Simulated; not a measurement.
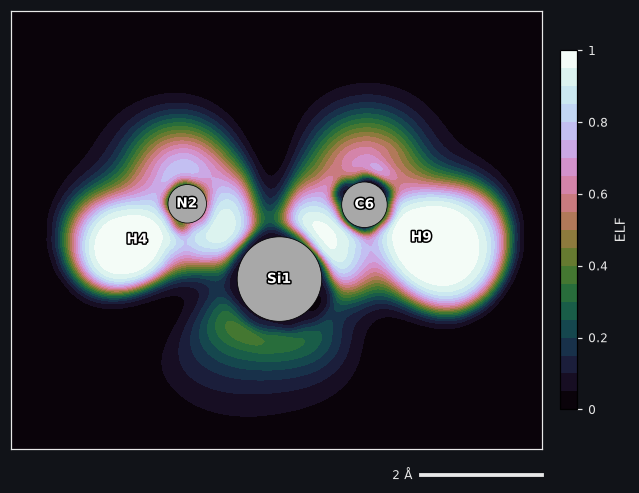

Figure 1: CH7NOSi. ELF on the plane of atoms Si1, C6 and H9. Grey discs cover the atomic cores.

The product side of a reaction path; geometry: PBE0-D4/def2-TZVP.

The calculation used an electronic-structure code, RKS PBE0-D4/def2-TZVPP.

```csv
atom,x (Å),y (Å),z (Å)
Si,-0.5050,0.7404,0.0883
N,1.3557,0.3787,-0.4795
O,-0.3071,1.8122,1.1680
H,1.7509,1.2978,-0.6610
H,-1.0086,1.0825,-1.2847
C,-1.0583,-1.0037,0.4692
H,1.5018,-0.2174,-1.2892
H,1.8542,-0.0068,0.3179
H,-2.1240,-0.9924,0.7137
H,-0.5332,-1.4102,1.3377
H,-0.9264,-1.6812,-0.3805
```

> Describe what can be read from this map.

The section cuts through Si, N, H and C sites.
C–Si (1.87 Å): the ELF peaks at about 0.95 between the atoms (a shared electron pair).
Si–N (1.98 Å): the ELF peaks at about 0.95 between the atoms: a shared but strongly polarised pair.
N–H (1.02 Å): the ELF climbs to about 1 towards the hydrogen, as it does in any bond to H (an ordinary covalent bond to hydrogen).
C–H (1.09 Å): the ELF climbs to about 1 towards the hydrogen; a covalent bond by its length.

The PBE0-D4/def2-TZVPP run behind this (11 atoms in its input) took 2 s of wall time on 4 threads of Arm Neoverse V1. Launch command: `dft run in.yaml --threads 4 --pin off --events-out ev --progress --plain --max-ram 9574MiB`. The host was shared, so the time is rough. The program was a development build.
